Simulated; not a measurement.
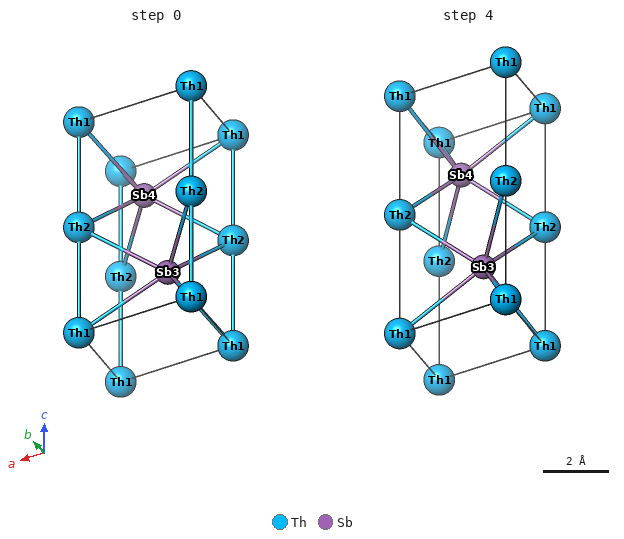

The structure of a crystal of ThSb (built on the NiAs type) (coarse preliminary run) before (left) and after (right) a relaxation, at one scale.

Style: ball-and-stick. Shown: the cell of the calculation, from a free direction.

All numbers below come from DFT PBEsol, scalar-relativistic, plane waves, PAW.

The input:
```yaml
crystal:
  lattice:
    - [4.9291234383, 0.0, 0.0]
    - [-2.4645617192, 4.268746116, 0.0]
    - [0.0, 0.0, 6.8699913299]
  atoms:
    - { symbol: Th, position: [0.0, 0.0, 0.0] }
    - { symbol: Th, position: [0.0, 0.0, 0.5] }
    - { symbol: Sb, position: [0.3333333333, 0.6666666667, 0.25] }
    - { symbol: Sb, position: [0.6666666667, 0.3333333333, 0.75] }
basis:
  ecutwfc: 420
  ecutrho_ratio: 4
kpoints:
  mp_grid: { grid: [4, 4, 4] }
hamiltonian:
  xc: pbesol
scf:
  occupations: { method: gaussian, width: 0.05 }
output:
  forces: true
  stress: true
  eigenvalues: true
relax:
  f_tol: 0.04
  max_steps: 40
  cell: { stress_tol: 0.4, fix: [volume] }
```

Question: Summarise the run.

Answer: After 3 accepted moves (4 points after the start) the energy has fallen by 91.7 meV per atom. All forces vanish by symmetry, so only the cell relaxes. Pressure: −5.72 GPa at the start and −7.01 GPa at the end. At 1 point the geometry stayed and the basis and grid were re-selected for the new cell (energy shift of 1.2 meV per atom at most each time). No atom moves by more than 0.005 Å relative to the cell. The drawn cell changes at constant volume: a = b 4.929 → 4.644 Å (−5.8 %), c 6.870 → 7.738 Å (+12.6 %). Some distances before and after: Th1–Th2 3.435 → 3.869 Å, Th1–Sb3 3.324 → 3.306 Å. Among the angles between lasting bonds that change: Th1–Sb3–Th2 62.2° → 71.6°, Sb3–Th1–Sb3 95.7° → 89.2°, Sb3–Th1–Sb4 84.3° → 90.8°. The space group stays P6_3/mmc (No. 194). The run took roughly 30 core-seconds on a shared host.
